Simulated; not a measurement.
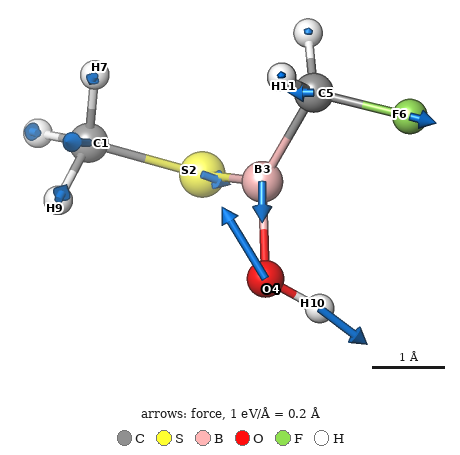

Starting geometry of C2H6BFOS with the computed forces as blue arrows. A ball-and-stick model, seen at a tilt.

The run prepares an end point of a later path (torsion) calculation, from a guessed geometry.

Level of theory: RKS PBE/6-31G.

Input
```yaml
crystal:
  periodic: [false, false, false]
  atoms:
    - { symbol: C, position_ang: [-0.6447, -0.9885, 1.6829] }
    - { symbol: S, position_ang: [0.7637, -1.3292, 0.6543] }
    - { symbol: B, position_ang: [0.6417, 0.2838, -0.3429] }
    - { symbol: O, position_ang: [1.4571, 1.4774, 0.1448] }
    - { symbol: C, position_ang: [-0.1787, 0.347, -1.6829] }
    - { symbol: F, position_ang: [0.70899, 0.69434, -2.7094] }
    - { symbol: H, position_ang: [-1.5635, -0.8264, 1.0308] }
    - { symbol: H, position_ang: [-0.8297, -1.762, 2.3727] }
    - { symbol: H, position_ang: [-0.5203, 0.0042, 2.2947] }
    - { symbol: H, position_ang: [2.2807, 1.4101, -0.2473] }
    - { symbol: H, position_ang: [-0.94699, 1.13063, -1.58939] }
    - { symbol: H, position_ang: [-0.60079, -0.64687, -1.88182] }
basis:
  gaussian: { orbitals: "6-31G" }
hamiltonian:
  xc: pbe
relax:
  f_tol: 0.015
  max_steps: 40
output:
  orbitals: {}
```

Run as
```bash
dft run input.yaml --threads 1 --pin off --max-ram 2048MiB --backend cpu --events-out ev --progress --plain --runs-dir out
```

**Is this structure relaxed? If not, where do the atoms go?**

It isn't relaxed: the largest force vector, on O4, is 5.98 eV/Å. The final displacements have little in common with the starting forces (cosine between the two patterns 0.02). H9 moves most after the best rigid fit: 1.41 Å. Largest moves by element: H 1.41 Å, S 1.23 Å, O 1.23 Å, F 0.79 Å, B 0.38 Å, C 0.38 Å. Near-neighbour distances that change, for instance: B3–O4 1.526 → 1.379 Å, C1–S2 1.777 → 1.898 Å, C1–H9 1.173 → 1.099 Å, O4–H10 0.915 → 0.984 Å. Among the angles between lasting bonds that change: B3–O4–H10 106.7° → 118.4°, C1–S2–B3 95.2° → 104.0°, S2–C1–H8 112.2° → 105.7°. Groups turn about B3–O4 by about 90°, S2–B3 by about 90°, B3–C5 by about 60°. The energy falls by 45.9 kcal/mol in 20 accepted moves (21 points after the start). The largest force component goes from 5.5 to 0.0084 eV/Å. The line search rejected the trial step at point 11 of the run.

Cost: the PBE/6-31G relaxation behind this (12 atoms in its input) needed 80 s of wall time on one thread of Intel Xeon Platinum 8488C (Sapphire Rapids), with a peak memory of 0.21 GiB. The host was shared with other jobs. The program was a development build.
